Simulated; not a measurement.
# C2H5NO: rigid torsion scan in Python

A script is to give a rigid torsion scan; the system is C2H5NO.

All numbers are computed with an electronic-structure code, driven from Python. Level of theory: Hartree-Fock/cc-pVDZ.

### Step 1. Starting point

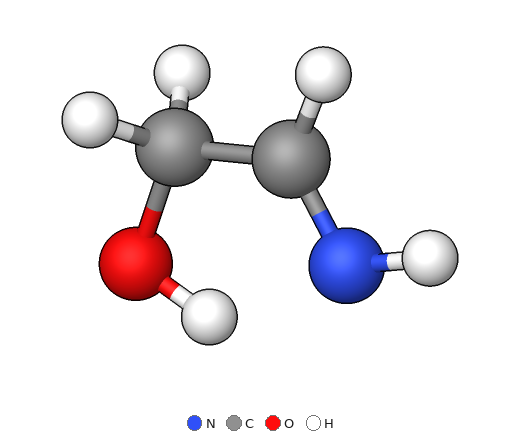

The starting structure, viewed from a chosen angle; nitrogen blue, carbon grey, oxygen red, hydrogen white.

No structure file is read: the coordinates are typed or built in the script.

### Step 2. The code

torsion_c2h5no.py reads:

```python
# -*- coding: utf-8 -*-
import logging
import sys

import dft as az
from ase import Atoms

logging.basicConfig(stream=sys.stdout, format='%(name)s: %(message)s')
logger = logging.getLogger('calc')
logger.setLevel(logging.INFO)

BASIS_SET = 'cc-pVDZ'
XC = 'HF'
FORCE_TOL = 0.02


def main():
    atoms = Atoms(['N', 'C', 'C', 'O', 'H', 'H', 'H', 'H', 'H'], positions=[
        (-0.8734, 0.4621, -1.0511),
        (-0.4931, 0.5059, 0.156),
        (0.5975, -0.4172, 0.5619),
        (1.141, -1.197, -0.5198),
        (-1.6765, 1.1889, -1.1808),
        (-0.9161, 1.1929, 0.9214),
        (1.4918, 0.1813, 0.9546),
        (0.3091, -1.0536, 1.3694),
        (0.5083, -0.9098, -1.2288),
    ])

    first = (
        az.Crystal.molecule_from_ase(atoms).calculation()
        .basis(gaussian=BASIS_SET)
        .functional(XC)
        .relax(force_tolerance=FORCE_TOL, max_steps=80)
    )
    atoms.positions = first.run(threads=1).report['positions_ang']

    start = atoms.get_dihedral(3, 2, 1, 0)
    energies = {}
    for turn in range(0, 360, 40):
        turned = atoms.copy()
        turned.set_dihedral(3, 2, 1, 0, start + turn, indices=[0, 1, 4, 5])
        calculation = az.Crystal.molecule_from_ase(turned).calculation().basis(gaussian=BASIS_SET).functional(XC)
        energies[round((start + turn) % 360)] = calculation.run(threads=1).report['free_energy_ev']
    floor = min(energies.values())
    logger.info('dihedral O3-C2-C1-N0 (deg)   E - E(min) (kJ/mol)')
    for angle, e in sorted(energies.items()):
        logger.info(f'{angle:8d} {96.485332 * (e - floor):14.3f}  ' + '#' * int(30 * (e - floor) / max(max(energies.values()) - floor, 1e-9)))


if __name__ == '__main__':
    main()
```

### Step 3. The calls as engine input

The package turns the script's settings into the engine's input (first run):

```yaml
crystal:
  periodic: [false, false, false]
  atoms:
    - { symbol: "N", position_ang: [-0.8734, 0.4621, -1.0511] }
    - { symbol: C, position_ang: [-0.4931, 0.5059, 0.156] }
    - { symbol: C, position_ang: [0.5975, -0.4172, 0.5619] }
    - { symbol: O, position_ang: [1.141, -1.197, -0.5198] }
    - { symbol: H, position_ang: [-1.6765, 1.1889, -1.1808] }
    - { symbol: H, position_ang: [-0.9161, 1.1929, 0.9214] }
    - { symbol: H, position_ang: [1.4918, 0.1813, 0.9546] }
    - { symbol: H, position_ang: [0.3091, -1.0536, 1.3694] }
    - { symbol: H, position_ang: [0.5083, -0.9098, -1.2288] }
basis:
  gaussian:
    orbitals: cc-pVDZ
hamiltonian:
  xc: hf
relax:
  f_tol: 0.02
  max_steps: 80
```

### Step 4. Running it

Started as:

```console
python torsion_c2h5no.py
```

The program printed:

```text
calc: dihedral O3-C2-C1-N0 (deg)   E - E(min) (kJ/mol)
calc:        0          0.000
calc:       40         20.724  #################
calc:       80         36.397  #############################
calc:      120         30.160  ########################
calc:      160         31.557  #########################
calc:      200         31.556  #########################
calc:      240         30.184  ########################
calc:      280         36.421  ##############################
calc:      320         20.703  #################
```

Run time: 27 s. Hardware: 1 thread of Arm Neoverse N1, shared host; peak memory 0.21 GiB.

Lines on the test bed's own set-up are left out of the output.

A comment line of the script is reworded here; the code is as run.

### Step 5. The relaxation of run 0, step by step

The steps of the relaxation:

| step | energy from step 1 (eV) | largest force component (eV/Å) |
| --- | --- | --- |
| 1 | 0.0000 | 3.8244 |
| 2 | -0.3785 | 1.0283 |
| 3 | -0.4156 | 0.5250 |
| 4 | -0.4321 | 0.1353 |
| 5 | -0.4339 | 0.0488 |
| 6 | -0.4341 | 0.0248 |
| 7 | -0.4341 | 0.0057 |

Step 1 is the start.

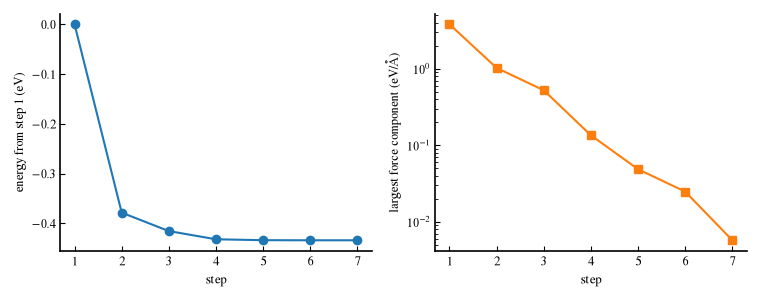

Energy and largest force along the relaxation.

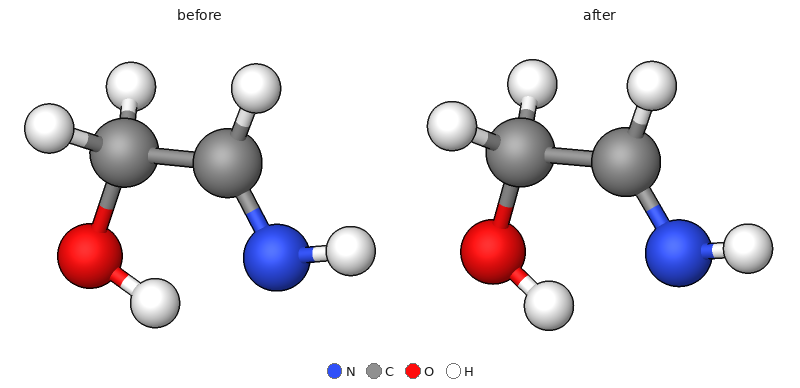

The structure before (left) and after (right) the relaxation, drawn at the same scale.

Before: Bond lengths: N1–C2 1.266 Å, C2–C3 1.485 Å, C3–O4 1.440 Å, N1–H5 1.091 Å, C2–H6 1.112 Å, C3–H7 1.146 Å, C3–H8 1.068 Å, O4–H9 0.993 Å. Angles: N1–C2–C3 117.4°, N1–C2–H6 124.3°, C3–C2–H6 118.4°, C2–N1–H5 108.1°, C2–C3–O4 114.1°, C2–C3–H7 110.0°, C2–C3–H8 112.3°, O4–C3–H7 104.2°, O4–C3–H8 110.3°, H7–C3–H8 105.2°, C3–O4–H9 98.0°.

After: Bond lengths: N1–C2 1.252 Å, C2–C3 1.503 Å, C3–O4 1.385 Å, N1–H5 1.009 Å, C2–H6 1.094 Å, C3–H7 1.096 Å, C3–H8 1.096 Å, O4–H9 0.950 Å. Angles: N1–C2–C3 120.1°, N1–C2–H6 123.9°, C3–C2–H6 116.0°, C2–N1–H5 112.4°, C2–C3–O4 112.8°, C2–C3–H7 108.1°, C2–C3–H8 108.0°, O4–C3–H7 110.6°, O4–C3–H8 110.6°, H7–C3–H8 106.6°, C3–O4–H9 107.4°.

Run 0 is this relaxation; the runs after it count from 1.

### Step 6. What each run gave

One row for each of the 9 runs:

```csv
run,turn (°),energy from run 1 (eV),SCF cycles,CPU time (s)
1,0,0.0000,12,0.97
2,40,0.2148,12,0.97
3,80,0.3772,12,0.96
4,120,0.3126,12,0.97
5,160,0.3271,12,0.94
6,200,0.3271,12,0.96
7,240,0.3128,12,0.96
8,280,0.3775,12,0.96
9,320,0.2146,12,0.97
```

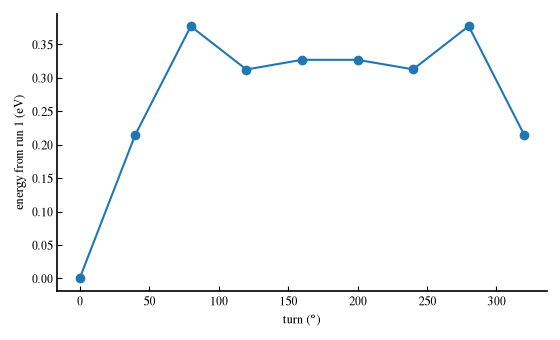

Energy against turn; lines join the points.

### Step 7. What came out

| quantity | value |
| --- | --- |
| runs compared | 9 |
| range of energy | 0.377 eV |
| lowest point, turn (°) | 0 |

In words: The lowest point lies at a turn of 0°, the highest 0.377 eV (36.4 kJ/mol) above it at 280°. The grid can miss the true lowest and highest points, and the rest of the molecule is held rigid. Run 0: After 6 moves the largest shift is 0.092 Å, of atom 9 (H). The scan is rigid and the energies are electronic, in a modest basis. With rigid groups the curve can differ much from the relaxed path, the start wasn't checked as a minimum of this torsion, and equivalent turns needn't return to the same energy.
